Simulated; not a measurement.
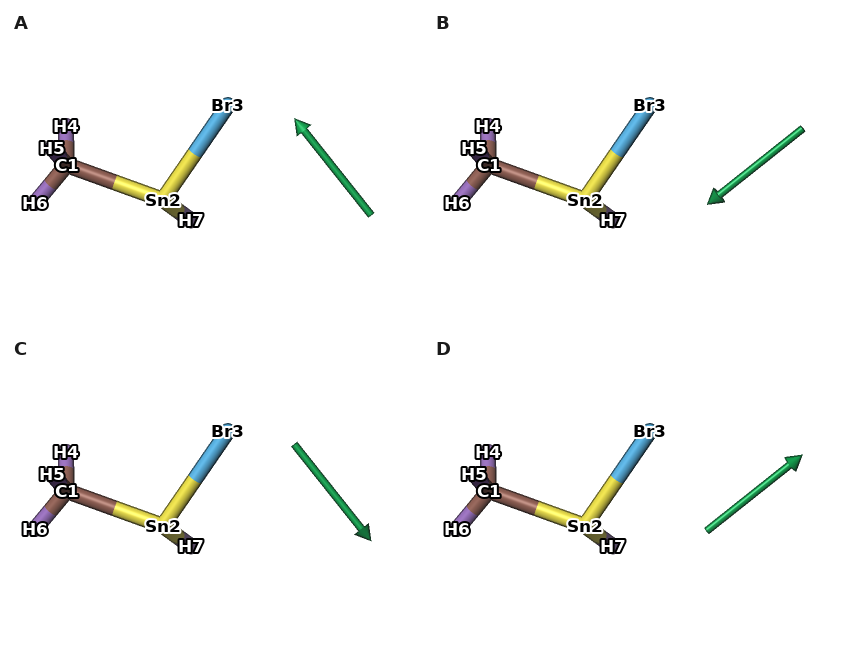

The same molecule four times, each with an arrow. Charge 0, doublet. The computed structure is the end point of a PBE0-D4/def2-TZVP optimisation. Properties computed with UKS B3LYP-D4/def2-TZVPP, core potentials on Sn.

Which arrow points along the dipole moment, from the negative to the positive end?

Answer. B. The dipole moment is 2.85 D; it points from the side of Br3 to the side of H6 (the outermost atoms at the two ends).

Run time: a run of the B3LYP-D4/def2-TZVPP single point behind this (7 atoms in its input) needed 7 s of wall time on 2 threads of AMD EPYC 7R13. The host was shared, and the program was a development build.
